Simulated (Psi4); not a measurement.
Energy and gradient calculation of CH4S2

CH4S2, SMILES CSS, computed with PBE0/def2-TZVPP, RKS (Psi4 1.11).

The geometry comes from this level: PBE0-D4/def2-TZVP.

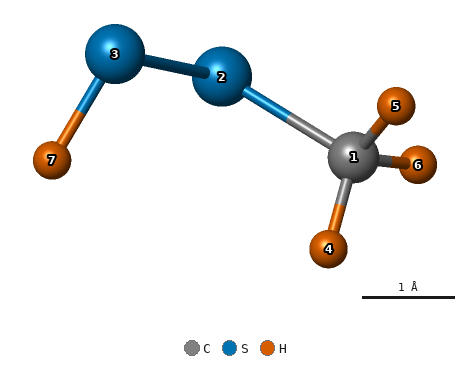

**Figure 1.** The structure (ball-and-stick view, seen at a tilt; atoms are numbered from 1 in the order of the input). Bond lengths as drawn: C–H 1.09 Å, C–S 1.80 Å, H–S 1.35 Å and S–S 2.04 Å.

Input (job.py)
```python
import psi4

psi4.set_memory(1600000000)
psi4.set_num_threads(1)
psi4.core.set_output_file('run.log', False)

m = psi4.geometry("""
0 1
C     -0.757700     0.531000    -0.254500
S      0.410700     0.313400     1.100600
S      1.938900    -0.712100     0.227800
H     -1.170500    -0.425600    -0.574100
H     -0.285300     1.039300    -1.094100
H     -1.562500     1.156200     0.139800
H      1.487600    -1.970200     0.408600
symmetry c1
""")

psi4.set_options({
    'basis': 'def2-TZVPP',
    'scf_type': 'df',
    'guess': 'gwh',
})

energy_value = psi4.gradient("pbe0")
print('gradient / Eh bohr^-1')
print(energy_value.np.round(6))
```

Run as:
```bash
python job.py
```

The program's output
```
gradient() will perform analytic gradient computation.

   => Loading Basis Set <=

    Name: DEF2-TZVPP
    Role: ORBITAL
    Keyword: BASIS

         ---------------------------------------------------------
                                   SCF
                              RKS Reference
                        1 Threads,   1525 MiB Core
         ---------------------------------------------------------

  ==> Geometry <==

    Molecular point group: c1
    Full point group: C1

    Geometry (in Angstrom), charge = 0, multiplicity = 1:

       Center              X                  Y                   Z               Mass
    ------------   -----------------  -----------------  -----------------  -----------------
         C           -1.564028776143     0.613239396588    -0.733261175815    12.000000000000
         S           -0.395628776143     0.395639396588     0.621838824185    31.972071174400
         S            1.132571223857    -0.629860603412    -0.250961175815    31.972071174400
         H           -1.976828776143    -0.343360603412    -1.052861175815     1.007825032230
         H           -1.091628776143     1.121539396588    -1.572861175815     1.007825032230
         H           -2.368828776143     1.238439396588    -0.338961175815     1.007825032230
         H            0.681271223857    -1.887960603412    -0.070161175815     1.007825032230

  Running in c1 symmetry.

  Rotational constants: A =      0.57268  B =      0.14812  C =      0.12342 [cm^-1]
  Rotational constants: A =  17168.62997  B =   4440.65143  C =   3699.89968 [MHz]
  Nuclear repulsion =  150.145612430684537

  Charge       = 0
  Multiplicity = 1
  Electrons    = 42
  Nalpha       = 21
  Nbeta        = 21

  ==> Algorithm <==

  SCF Algorithm Type is DF.
  DIIS enabled.
  MOM disabled.
  Fractional occupation disabled.
  Guess Type is GWH.
  Energy threshold   = 1.00e-08
  Density threshold  = 1.00e-08
  Integral threshold = 1.00e-12

  ==> Primary Basis <==

  Basis Set: DEF2-TZVPP
    Blend: DEF2-TZVPP
    Number of shells: 63
    Number of basis functions: 171
    Number of Cartesian functions: 192
    Spherical Harmonics?: true
    Max angular momentum: 3

  ==> DFT Potential <==

   => LibXC <=

    Version 7.1.2

   => Composite Functional: PBE0 <=

    PBE0 Hyb-GGA Exchange-Correlation Functional

    Deriv               =              1
    GGA                 =           TRUE
    Meta                =          FALSE

    Exchange Hybrid     =           TRUE
    MP2 Hybrid          =          FALSE

   => Exchange Functionals <=

    0.7500   Perdew, Burke & Ernzerhof

   => Exact (HF) Exchange <=

    0.2500               HF

   => Correlation Functionals <=

    1.0000   Perdew, Burke & Ernzerhof

   => LibXC Density Thresholds  <==

    XC_HYB_GGA_XC_PBEH:  1.00E-15

   => Molecular Quadrature <=

    Radial Scheme          =       TREUTLER
    Pruning Scheme         =           NONE
    Nuclear Scheme         =       TREUTLER

    Blocking Scheme        =         OCTREE
    BS radius alpha        =              1
    Pruning alpha          =              1
    Radial Points          =             75
    Spherical Points       =            302
    Total Points           =         150423
    Total Blocks           =           1186
    Max Points             =            256
    Max Functions          =            168
    Weights Tolerance      =       1.00E-15

   => Loading Basis Set <=

    Name: (DEF2-TZVPP AUX)
    Role: JKFIT
    Keyword: DF_BASIS_SCF

  ==> Integral Setup <==

  DFHelper Memory: AOs need 0.092 GiB; user supplied 0.564 GiB.
  SCF_SUBTYPE=INCORE selected. In-core MEM_DF algorithm will be used.
  Using in-core AOs.

  ==> MemDFJK: Density-Fitted J/K Matrices <==

    J tasked:                   Yes
    K tasked:                   Yes
    wK tasked:                   No
    Memory [MiB]:               577
    Algorithm:                 Core
    Schwarz Cutoff:           1E-12
    Mask sparsity (%):       3.3857
    Fitting Condition:        1E-10

   => Auxiliary Basis Set <=

  Basis Set: (DEF2-TZVPP AUX)
    Blend: DEF2-UNIVERSAL-JKFIT
    Number of shells: 125
    Number of basis functions: 403
    Number of Cartesian functions: 479
    Spherical Harmonics?: true
    Max angular momentum: 4

  Cached 100.0% of DFT collocation blocks in 0.553 [GiB].

  Minimum eigenvalue in the overlap matrix is 5.5450209368E-04.
  Reciprocal condition number of the overlap matrix is 7.8957599831E-05.
    Using symmetric orthogonalization.

  ==> Pre-Iterations <==

  SCF Guess: Generalized Wolfsberg-Helmholtz applied to core Hamiltonian.

   -------------------------------------------------------
    Irrep   Nso     Nmo     Nalpha   Nbeta   Ndocc  Nsocc
   -------------------------------------------------------
     A        171     171      21      21      21       0
   -------------------------------------------------------
    Total     171     171      21      21      21       0
   -------------------------------------------------------

  ==> Iterations <==

                           Total Energy        Delta E     RMS |[F,P]|

   @DF-RKS iter   1:  -758.13443828539948   -7.58134e+02   1.30482e-01 ADIIS
   @DF-RKS iter   2:  -674.03599586743019    8.40984e+01   4.29492e-02 DIIS/ADIIS
   @DF-RKS iter   3:  -759.50205374788266   -8.54661e+01   1.00349e-01 ADIIS
   @DF-RKS iter   4:  -809.30423387178507   -4.98022e+01   3.35231e-02 DIIS/ADIIS
   @DF-RKS iter   5:  -792.20267729751947    1.71016e+01   6.35977e-02 DIIS/ADIIS
   @DF-RKS iter   6:  -820.16505225429114   -2.79624e+01   2.23604e-02 DIIS/ADIIS
   @DF-RKS iter   7:  -821.17402735650774   -1.00898e+00   2.24802e-02 DIIS/ADIIS
   @DF-RKS iter   8:  -836.44005001006860   -1.52660e+01   4.23117e-03 DIIS/ADIIS
   @DF-RKS iter   9:  -836.55408067694145   -1.14031e-01   2.01914e-03 DIIS/ADIIS
   @DF-RKS iter  10:  -836.60634110676415   -5.22604e-02   7.64548e-04 DIIS/ADIIS
   @DF-RKS iter  11:  -836.61330310587641   -6.96200e-03   2.34042e-04 DIIS/ADIIS
   @DF-RKS iter  12:  -836.61371409089804   -4.10985e-04   6.26768e-05 DIIS
   @DF-RKS iter  13:  -836.61375378778610   -3.96969e-05   2.52064e-05 DIIS
   @DF-RKS iter  14:  -836.61376338647131   -9.59869e-06   5.27505e-06 DIIS
   @DF-RKS iter  15:  -836.61376370625419   -3.19783e-07   1.06397e-06 DIIS
   @DF-RKS iter  16:  -836.61376372383927   -1.75851e-08   2.22519e-07 DIIS
   @DF-RKS iter  17:  -836.61376372471386   -8.74593e-10   4.22733e-08 DIIS
   @DF-RKS iter  18:  -836.61376372474547   -3.16049e-11   1.33896e-08 DIIS
   @DF-RKS iter  19:  -836.61376372474660   -1.13687e-12   4.12938e-09 DIIS
  Energy and wave function converged.

  ==> Post-Iterations <==

   Electrons on quadrature grid:
      Ntotal   =   41.9999823359 ; deviation = -1.766e-05

    Orbital Energies [Eh]
    ---------------------

    Doubly Occupied:

       1A    -89.043808     2A    -89.043703     3A    -10.252203
       4A     -8.021697     5A     -8.020384     6A     -5.958730
       7A     -5.957930     8A     -5.955037     9A     -5.953789
      10A     -5.949490    11A     -5.947707    12A     -0.841816
      13A     -0.747873    14A     -0.630721    15A     -0.469237
      16A     -0.452852    17A     -0.431603    18A     -0.395337
      19A     -0.348328    20A     -0.270627    21A     -0.254569

    Virtual:

      22A     -0.018177    23A      0.020760    24A      0.041041
      25A      0.078311    26A      0.108145    27A      0.110973
      28A      0.174494    29A      0.186170    30A      0.201534
      31A      0.212453    32A      0.239123    33A      0.249953
      34A      0.270531    35A      0.274827    36A      0.289703
      37A      0.302428    38A      0.339510    39A      0.351896
      40A      0.387492    41A      0.394741    42A      0.405303
      43A      0.453892    44A      0.466777    45A      0.476952
      46A      0.478887    47A      0.528619    48A      0.571580
      49A      0.600143    50A      0.652873    51A      0.686423
      52A      0.719874    53A      0.749169    54A      0.799910
      55A      0.848693    56A      0.864827    57A      0.879102
      58A      0.899677    59A      0.939529    60A      0.947045
      61A      1.008698    62A      1.045825    63A      1.063041
      64A      1.130968    65A      1.218467    66A      1.246220
      67A      1.310140    68A      1.340379    69A      1.415763
      70A      1.418149    71A      1.443193    72A      1.449513
      73A      1.478793    74A      1.493106    75A      1.498846
      76A      1.525082    77A      1.529636    78A      1.547714
      79A      1.556846    80A      1.568673    81A      1.584412
      82A      1.594311    83A      1.639959    84A      1.649519
      85A      1.699493    86A      1.725264    87A      1.760352
      88A      1.768174    89A      1.806254    90A      1.821293
      91A      1.826304    92A      1.885332    93A      1.909908
      94A      1.929492    95A      2.002225    96A      2.081032
      97A      2.237295    98A      2.272944    99A      2.305300
     100A      2.333467   101A      2.401689   102A      2.422029
     103A      2.529715   104A      2.561548   105A      2.569129
     106A      2.661354   107A      2.699602   108A      2.800965
     109A      2.917030   110A      2.929224   111A      2.999722
     112A      3.018339   113A      3.077591   114A      3.082346
     115A      3.128175   116A      3.295911   117A      3.300163
     118A      3.325033   119A      3.340107   120A      3.439819
     121A      3.448049   122A      3.491511   123A      3.574276
     124A      3.578197   125A      3.629757   126A      3.655016
     127A      3.682730   128A      3.822970   129A      3.835555
     130A      3.837476   131A      3.969884   132A      3.982686
     133A      3.990510   134A      4.005878   135A      4.035567
     136A      4.074755   137A      4.128663   138A      4.137892
     139A      4.239819   140A      4.541868   141A      4.551269
     142A      4.587156   143A      4.590495   144A      5.050565
     145A      5.051150   146A      5.124889   147A      5.148745
     148A      5.190363   149A      5.301273   150A      5.301875
     151A      5.564082   152A      5.586538   153A      6.757309
     154A      6.764638   155A      6.770815   156A      6.790332
     157A      6.801868   158A      6.804081   159A      6.831018
     160A      6.861479   161A      7.064704   162A      7.261756
     163A      8.892039   164A      8.931158   165A      9.060271
     166A      9.227240   167A      9.310805   168A      9.470536
     169A     19.112065   170A     19.781718   171A     23.425046

    Final Occupation by Irrep:
              A
    DOCC [    21 ]
    NA   [    21 ]
    NB   [    21 ]

  @DF-RKS Final Energy:  -836.61376372474660

   => Energetics <=

    Nuclear Repulsion Energy =            150.1456124306845368
    One-Electron Energy =               -1452.5974822286364088
    Two-Electron Energy =                 509.6629734708110391
    DFT Exchange-Correlation Energy =     -43.8248673976057077
    Empirical Dispersion Energy =           0.0000000000000000
    VV10 Nonlocal Energy =                  0.0000000000000000
    Total Energy =                       -836.6137637247466046

Computation Completed

Properties will be evaluated at   0.000000,   0.000000,   0.000000 [a0]

Properties computed using the SCF density matrix

 Multipole Moments:

 ------------------------------------------------------------------------------------
     Multipole            Electronic (a.u.)      Nuclear  (a.u.)        Total (a.u.)
 ------------------------------------------------------------------------------------

 L = 1.  Multiply by 2.5417464519 to convert [e a0] to [Debye]
 Dipole X            :          3.8795290           -4.4391719           -0.5596429
 Dipole Y            :         -0.3071227            0.1144317           -0.1926910
 Dipole Z            :          2.4523319           -2.8352872           -0.3829553
 Magnitude           :                                                    0.7049715

 ------------------------------------------------------------------------------------

	total time  =         17 seconds =       0.28 minutes

         ------------------------------------------------------------
                                   SCF GRAD
         ------------------------------------------------------------

  ==> Geometry <==

    Molecular point group: c1
    Full point group: C1

    Geometry (in Angstrom), charge = 0, multiplicity = 1:

       Center              X                  Y                   Z               Mass
    ------------   -----------------  -----------------  -----------------  -----------------
         C           -1.564028776143     0.613239396588    -0.733261175815    12.000000000000
         S           -0.395628776143     0.395639396588     0.621838824185    31.972071174400
         S            1.132571223857    -0.629860603412    -0.250961175815    31.972071174400
         H           -1.976828776143    -0.343360603412    -1.052861175815     1.007825032230
         H           -1.091628776143     1.121539396588    -1.572861175815     1.007825032230
         H           -2.368828776143     1.238439396588    -0.338961175815     1.007825032230
         H            0.681271223857    -1.887960603412    -0.070161175815     1.007825032230

  Nuclear repulsion =  150.145612430684537

  ==> Basis Set <==

  Basis Set: DEF2-TZVPP
    Blend: DEF2-TZVPP
    Number of shells: 63
    Number of basis functions: 171
    Number of Cartesian functions: 192
    Spherical Harmonics?: true
    Max angular momentum: 3

  ==> DFJKGrad: Density-Fitted SCF Gradients <==

    Gradient:                    1
    J tasked:                  Yes
    K tasked:                  Yes
    wK tasked:                  No
    Integrals threads:           1
    Memory [MiB]:             1144
    Schwarz Cutoff:          1E-12
    Fitting Condition:       1E-10

   => Auxiliary Basis Set <=

  Basis Set: (DEF2-TZVPP AUX)
    Blend: DEF2-UNIVERSAL-JKFIT
    Number of shells: 125
    Number of basis functions: 403
    Number of Cartesian functions: 479
    Spherical Harmonics?: true
    Max angular momentum: 4

  ==> DFT Potential <==

   => LibXC <=

    Version 7.1.2

   => Composite Functional: PBE0 <=

    PBE0 Hyb-GGA Exchange-Correlation Functional

    Deriv               =              1
    GGA                 =           TRUE
    Meta                =          FALSE

    Exchange Hybrid     =           TRUE
    MP2 Hybrid          =          FALSE

   => Exchange Functionals <=

    0.7500   Perdew, Burke & Ernzerhof

   => Exact (HF) Exchange <=

    0.2500               HF

   => Correlation Functionals <=

    1.0000   Perdew, Burke & Ernzerhof

   => LibXC Density Thresholds  <==

    XC_HYB_GGA_XC_PBEH:  1.00E-15

   => Molecular Quadrature <=

    Radial Scheme          =       TREUTLER
    Pruning Scheme         =           NONE
    Nuclear Scheme         =       TREUTLER

    Blocking Scheme        =         OCTREE
    BS radius alpha        =              1
    Pruning alpha          =              1
    Radial Points          =             75
    Spherical Points       =            302
    Total Points           =         150423
    Total Blocks           =           1186
    Max Points             =            256
    Max Functions          =            168
    Weights Tolerance      =       1.00E-15

  -Total Gradient:
     Atom            X                  Y                   Z
    ------   -----------------  -----------------  -----------------
       1        0.000402909762    -0.000019583716     0.000368693569
       2        0.000139702887    -0.000017075390     0.000000490680
       3       -0.000171454102     0.000510138054    -0.000043775613
       4       -0.000164632207    -0.000538201091    -0.000132773162
       5        0.000282018823     0.000217198565    -0.000387819000
       6       -0.000330705711     0.000237209489     0.000178695547
       7       -0.000162141705    -0.000408401250     0.000026298597

	total time  =          4 seconds =       0.07 minutes
```

Standard output
```
gradient / Eh bohr^-1
[[ 4.03e-04 -2.00e-05  3.69e-04]
 [ 1.40e-04 -1.70e-05  0.00e+00]
 [-1.71e-04  5.10e-04 -4.40e-05]
 [-1.65e-04 -5.38e-04 -1.33e-04]
 [ 2.82e-04  2.17e-04 -3.88e-04]
 [-3.31e-04  2.37e-04  1.79e-04]
 [-1.62e-04 -4.08e-04  2.60e-05]]
```

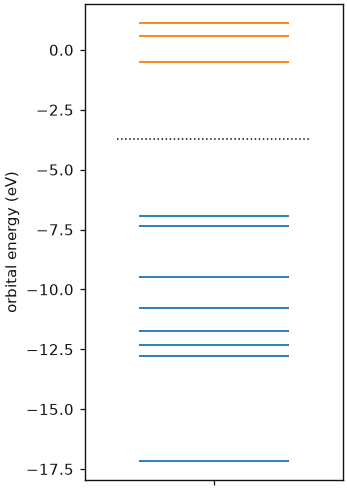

**Figure 2.** Orbital energies near the frontier; the dotted line parts filled from empty levels, and levels within 0.02 eV of each other stand side by side. Highest filled −6.93 eV, lowest empty −0.49 eV, 6.44 eV apart.

Summary

```tsv
quantity	value
outcome	converged
total energy	−836.613764 hartree
basis functions	171
largest force	0.030 eV/Å
HOMO	−6.93 eV
LUMO	−0.49 eV
dipole moment	1.79 D
hardware	1 thread of Intel Xeon @ 2.50GHz (Skylake/Cascade Lake), 64 GiB of memory available, shared host
wall time	24 s
peak memory	0.86 GiB
```
